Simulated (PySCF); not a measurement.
**doublet CH3F3Si+: levels of theory compared**

Aim: a comparison of 3 runs (UPBE/6-31G*, UPBE0/6-31G*, UCCSD(T)/6-31G*) of doublet CH3F3Si+. 

Program for the calculation: PySCF 2.14.0.

1 further run of the same task is left out (set aside as unsound or not needed).

## (1) The system as given

The species is CH3F3Si+ (8 atoms), meant as a doublet with charge +1. As SMILES of the parent species, `C[Si](F)(F)F`. The coordinates come from a PBE0-D4/def2-TZVP relaxation. That shape belongs to the parent species and isn't relaxed for this state.

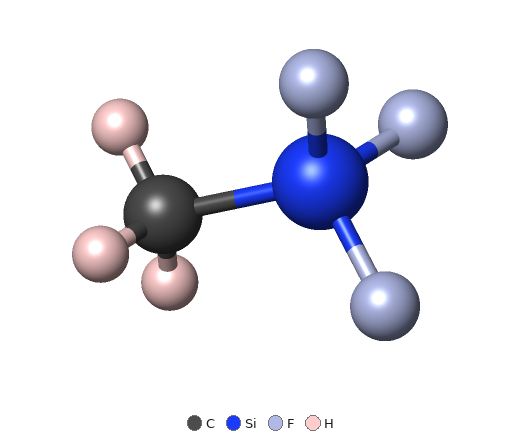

The structure, seen from a chosen angle (carbon dark grey, silicon blue, fluorine light blue, hydrogen pink).

## (2) The energy at UPBE/6-31G(d) (spherical functions) (run 1)

Input file input.py:

```python
from pyscf import gto, dft

mol = gto.Mole()
mol.atom = '''
C     -0.805300    -0.182700     0.524000
Si     0.702800     0.141500    -0.456400
F      1.973400    -0.547200     0.179200
F      0.569400    -0.403000    -1.932400
F      1.014000     1.686000    -0.557800
H     -1.002200    -1.255200     0.579500
H     -0.690300     0.199900     1.540100
H     -1.669800     0.303700     0.067900
'''
mol.verbose = 3
mol.basis = '6-31g*'
mol.charge = 1
mol.spin = 1
mol.max_memory = 1860
mol.build()

myscf = dft.UKS(mol)
myscf.xc = 'pbe'
myscf.grids.level = 5
myscf.conv_tol = 1e-10
myscf.kernel()
if not myscf.converged:
    myscf = myscf.newton().run(myscf.mo_coeff, myscf.mo_occ)

etot = myscf.e_tot
print('E = %.10f Eh' % etot)
```

On the command line:

```
OMP_NUM_THREADS=1 python input.py
```

Output:

```text
converged SCF energy = -628.167210616373  <S^2> = 0.75173588  2S+1 = 2.0017351
E = -628.1672106164 Eh
```

Run time: 39 s. Hardware: 1 thread of Intel Xeon Platinum 8259CL at 2.50GHz (Skylake/Cascade Lake), shared host; peak memory 0.43 GiB.

## (3) A single-point energy at UPBE0/6-31G(d) (spherical functions) (run 2)

Input file input.py:

```python
from pyscf import gto, dft

mol = gto.Mole()
mol.atom = '''
C       -0.805300      -0.182700       0.524000
Si       0.702800       0.141500      -0.456400
F        1.973400      -0.547200       0.179200
F        0.569400      -0.403000      -1.932400
F        1.014000       1.686000      -0.557800
H       -1.002200      -1.255200       0.579500
H       -0.690300       0.199900       1.540100
H       -1.669800       0.303700       0.067900
'''
mol.basis = '6-31g*'
mol.spin = 1
mol.verbose = 4
mol.max_memory = 1860
mol.charge = 1
mol.build()

mf = dft.UKS(mol)
mf.xc = 'pbe0'
mf.grids.level = 5
mf.conv_tol = 1e-10
mf.kernel()
if not mf.converged:
    mf = mf.newton().run(mf.mo_coeff, mf.mo_occ)

e_tot = mf.e_tot
print(f'total energy: {e_tot:.8f} hartree')
```

On the command line:

```
OMP_NUM_THREADS=1 python input.py
```

Output:

```text
PySCF version 2.14.0

[... 105 lines left out ...]
converged SCF energy = -628.192169377413  <S^2> = 0.75430055  2S+1 = 2.0042959
total energy: -628.19216938 hartree
```

It took 32 s on 1 thread of Intel Xeon Platinum 8259CL at 2.50GHz (Skylake/Cascade Lake), shared host; peak memory 0.43 GiB.

## (4) The energy at UCCSD(T)/6-31G(d) (spherical functions) (run 3)

Input file job.py:

```python
from pyscf import gto, cc

system = gto.Mole()
system.atom = [
    ('C', (-0.805300, -0.182700, 0.524000)),
    ('Si', (0.702800, 0.141500, -0.456400)),
    ('F', (1.973400, -0.547200, 0.179200)),
    ('F', (0.569400, -0.403000, -1.932400)),
    ('F', (1.014000, 1.686000, -0.557800)),
    ('H', (-1.002200, -1.255200, 0.579500)),
    ('H', (-0.690300, 0.199900, 1.540100)),
    ('H', (-1.669800, 0.303700, 0.067900)),
]
system.spin = 1
system.verbose = 3
system.max_memory = 1860
system.basis = '6-31g*'
system.charge = 1
system.build()

mf = system.UHF()
mf.conv_tol = 1e-10
mf.kernel()
if not mf.converged:
    mf = mf.newton().run(mf.mo_coeff, mf.mo_occ)

mycc = cc.CCSD(mf, frozen=9)
mycc.kernel()
e_t = mycc.ccsd_t()
e_final = mycc.e_tot + e_t
print(f'total energy: {e_final:.8f} hartree')
```

On the command line:

```
OMP_NUM_THREADS=1 python job.py
```

Output:

```text
converged SCF energy = -626.604895538138  <S^2> = 0.75701376  2S+1 = 2.0070015
E(UCCSD) = -627.3375062169297  E_corr = -0.7326106787917323
UCCSD(T) correction = -0.0152299114389221
total energy: -627.35273613 hartree
```

Wall time 2 min (1 thread of Intel Xeon Platinum 8259CL at 2.50GHz (Skylake/Cascade Lake), shared host); peak memory 1.1 GiB.

## (5) All runs side by side

```tsv
run	level	integration grid	frozen core orbitals	energy (Eh)	HOMO energy (eV)	LUMO energy (eV)	⟨S²⟩	wall time
1	UPBE/6-31G* (spherical functions)	5	–	-628.167211	-16.05	-15.75	0.752	39 s
2	UPBE0/6-31G* (spherical functions)	5	–	-628.192169	-18.11	-15.25	0.754	32 s
3	UCCSD(T)/6-31G* (spherical functions)	–	9	-627.352736	-23.49	-11.16	0.757	2 min
```

## (6) Results

```
                                                         quantity          value
                                              run 3: total energy  -627.35274 Eh
run 3: HOMO energy (Hartree–Fock orbitals) (highest over α and β)      -23.49 eV
 run 3: LUMO energy (Hartree–Fock orbitals) (lowest over α and β)      -11.16 eV
               run 3: correlation energy (9 core orbitals frozen)     -747.8 mEh
                                            run 3: (T) correction     -15.23 mEh
                         run 3: ⟨S²⟩ of the reference determinant          0.757
                                             run 3: T1 diagnostic          0.022
```

Totals of different functionals can't be ranked against each other. All runs together took 3.1 min, the longest 2 min.
